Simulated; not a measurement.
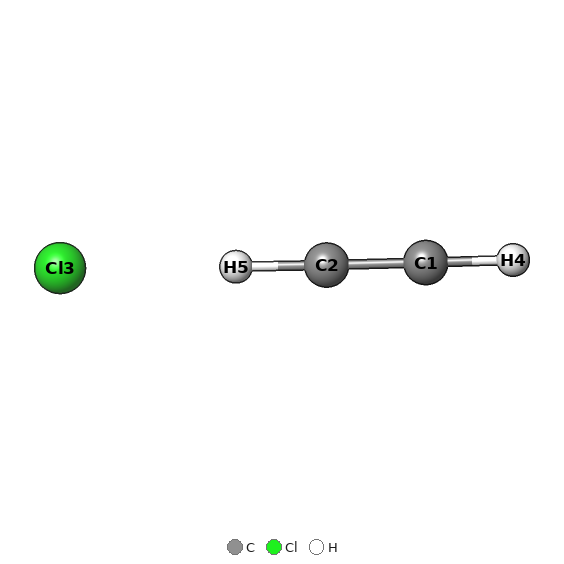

The atoms are numbered. State: charge −1, singlet. Computed geometry: PBE-D4/def2-SVPD optimisation. No frequency run is at hand to confirm it as a minimum.

List the bonds and their lengths.

| bond | length (Å) |
| --- | --- |
| C1–C2 | 1.226 |
| C1–H4 | 1.079 |
| C2–H5 | 1.119 |

Cost: the calculation behind this (5 atoms in its input) took 13 s of wall time on 2 threads of Arm Neoverse V2. The host was shared, so the time is rough. The program was a development build.
